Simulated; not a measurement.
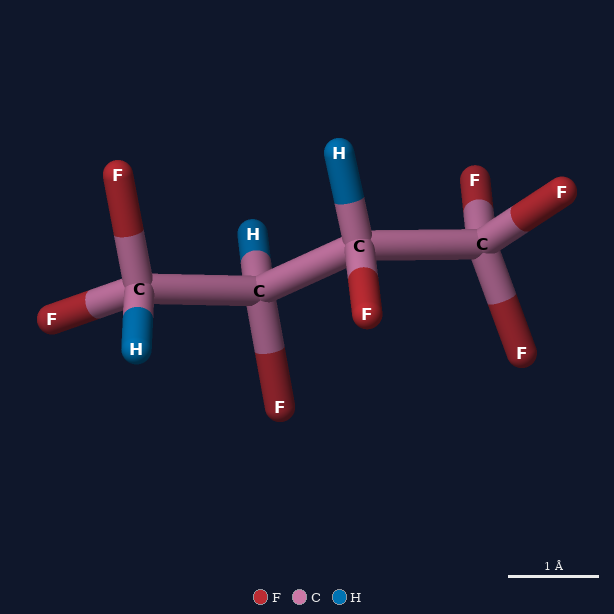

Starting geometry of the run.

The calculation was set up as follows.

```yaml
crystal:
  periodic: [false, false, false]
  atoms:
    - {symbol: F, position_ang: [0.414736, 1.400960, -2.618389]}
    - {symbol: C, position_ang: [-0.275571, 1.231041, -1.474530]}
    - {symbol: F, position_ang: [-0.153410, 2.362929, -0.738317]}
    - {symbol: C, position_ang: [0.331377, 0.074202, -0.695182]}
    - {symbol: F, position_ang: [0.168033, -1.058839, -1.444763]}
    - {symbol: C, position_ang: [-0.322007, -0.074552, 0.662248]}
    - {symbol: F, position_ang: [-1.666553, -0.289456, 0.522310]}
    - {symbol: C, position_ang: [0.257673, -1.208710, 1.504892]}
    - {symbol: F, position_ang: [-0.272525, -1.183637, 2.727420]}
    - {symbol: F, position_ang: [1.580024, -1.038466, 1.624659]}
    - {symbol: F, position_ang: [0.032898, -2.406309, 0.985220]}
    - {symbol: H, position_ang: [-1.329644, 1.072634, -1.716969]}
    - {symbol: H, position_ang: [1.401461, 0.268204, -0.565697]}
    - {symbol: H, position_ang: [-0.166481, 0.849999, 1.227108]}
basis:
  gaussian: {orbitals: def2-SVP}
hamiltonian: {xc: {name: BLYP}, dispersion: d4}
md: {timestep: 0.5 fs, n_steps: 30, ensemble: nvt_nose_hoover, temperature: 300, initial_velocities: maxwell_boltzmann, seed: 698}
```

Command:

```sh
dft run in.yaml --threads 5 --pin off --events-out ev --progress --plain --max-ram 66560MiB --backend cpu
```

Output (its end):

```
mean field -23193.32687004 eV, -852.3390414725 hartree, gradient 2.1e-5 eV, S^2 0.000000; 1 other end points of the search recorded, 0 dependent functions left out
the calculation of the forces begins
reference -23193.32712712 eV, -852.3390509200 hartree; 45, 45 occupied and 124, 124 virtual orbitals, 1842 factors
md step    30: t =    15.00 fs  T =   197.2 K  F+E_penalty+E_count = -23194.01585689 eV  E_kin = 0.305857 eV  conserved = -23193.71187253 eV  (31 SCF iters, 3 dispersion substeps)
Total energy: -23194.01611397 eV, -852.3643707198 hartree
Atom 0 at     0.486632     1.459443    -2.690266 Å, force    -0.745831    -0.004828     0.887450 eV/Å
Atom 1 at    -0.289618     1.277863    -1.557743 Å, force     0.608131    -0.093744     0.888107 eV/Å
Atom 2 at    -0.171213     2.395433    -0.699654 Å, force     0.036745    -0.577913    -0.917504 eV/Å
Atom 3 at     0.290155     0.082036    -0.728588 Å, force     0.952398    -0.052831    -0.642531 eV/Å
Atom 4 at     0.170374    -1.137103    -1.428839 Å, force    -0.074505     0.842083     0.164151 eV/Å
Atom 5 at    -0.306790    -0.066041     0.655153 Å, force    -1.351885     1.279552     1.379383 eV/Å
Atom 6 at    -1.707213    -0.319369     0.580769 Å, force     0.713013     0.189138    -0.292285 eV/Å
Atom 7 at     0.261580    -1.201703     1.518310 Å, force     0.367047    -0.875939     0.254262 eV/Å
Atom 8 at    -0.308851    -1.193190     2.778915 Å, force     0.827688     0.205683    -1.055486 eV/Å
Atom 9 at     1.640864    -1.030570     1.602497 Å, force    -1.112859    -0.183284     0.279760 eV/Å
Atom 10 at     0.019505    -2.443903     0.989847 Å, force     0.245422     0.918918     0.327149 eV/Å
Atom 11 at    -1.362676     1.154511    -1.792199 Å, force    -0.023493     0.025045    -0.372364 eV/Å
Atom 12 at     1.391833     0.331454    -0.626788 Å, force    -0.583511    -0.270284     0.052413 eV/Å
Atom 13 at    -0.200040     0.932478     1.261705 Å, force     0.141641    -1.401596    -0.952506 eV/Å
Dipole moment:     0.020400     0.301361    -0.012637 e Å
```

Self-consistency was reached.

The calculation behind this (14 atoms in its input) took 80 s of wall time on 5 threads of AMD EPYC 7R13. The host was shared, and the program was a development build.
